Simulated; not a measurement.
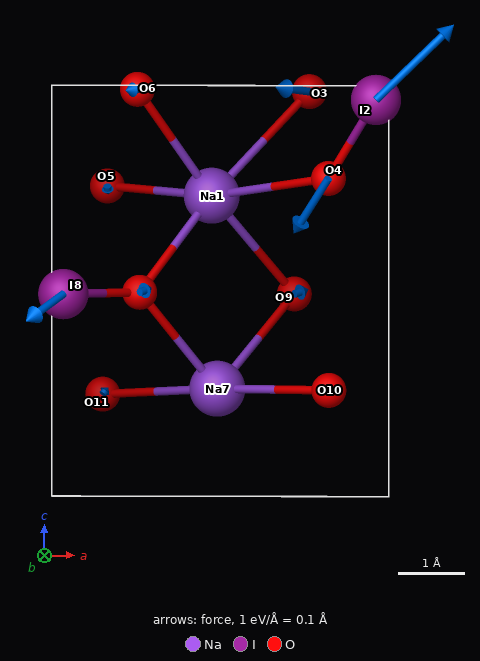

Starting geometry of a crystal of NaIO₄ (built on the CaPbI4-10 type type) with the computed forces as blue arrows. Style: ball-and-stick. Shown: the cell of the calculation, reduced to other axes, along the b axis. Lengths and directions refer to the drawn axes.

Case: shaken.

These are results of DFT, PBEsol, plane waves, PAW, not measurements. Settings: plane-wave cutoff 420 eV; k-point mesh 6 × 4 × 4; occupations fermi dirac; smearing width 0.05 eV; no spin polarisation; cell and atoms relaxed; force threshold 0.01 eV/Å; at most 120 steps.

Q: Is this structure relaxed? If not, where do the atoms go?

A: It isn't relaxed: the largest force vector, on an I atom, is 16.53 eV/Å. The final displacements follow the starting forces only in part (cosine between the two patterns 0.70). The energy falls by 3.537 eV per cell of the calculation in 8 accepted moves (11 points after the start). The largest force component goes from 11 to 0.00034 eV/Å. The pressure goes from 7.82 to 0.00 GPa. The line search rejected the trial step at point 3 of the run, counted from 0. At 2 points the geometry stayed and the basis and grid were re-selected for the new cell (energy shift of 11.7 meV per cell of the calculation at most each time). An I atom moves most relative to the cell: 0.26 Å along [2 −1 2]. Largest moves by element: I 0.26 Å, O 0.18 Å, Na 0.15 Å. The drawn cell changes as follows: a 5.128 → 5.118 Å (−0.2 %), b 5.157 → 5.121 Å (−0.7 %), c 6.239 → 6.159 Å (−1.3 %), α 90.4° → 90.0°, β 90.1° → 90.0°, γ 93.6° → 95.1°; the volume changes by −2.4 %. Near-neighbour distances that change, for instance: I–O 1.623 → 2.013 Å, Na–O 2.590 → 2.267 Å, I–O 2.282 → 2.014 Å, Na–Na 3.313 → 3.079 Å. Bond angles that change, for instance: Na–O–I 142.1° → 130.1°, O–Na–O 169.4° → 180.0°, O–Na–O 170.5° → 180.0°. The space group (tolerance 0.01 Å) goes from P1 (No. 1) to Cmmm (No. 65). The run took 86 s on 1 × NVIDIA H100 80GB HBM3 with 2 threads of AMD EPYC 7R13 Processor (Zen 3), with other jobs on the host, peak memory 1.3 GiB.
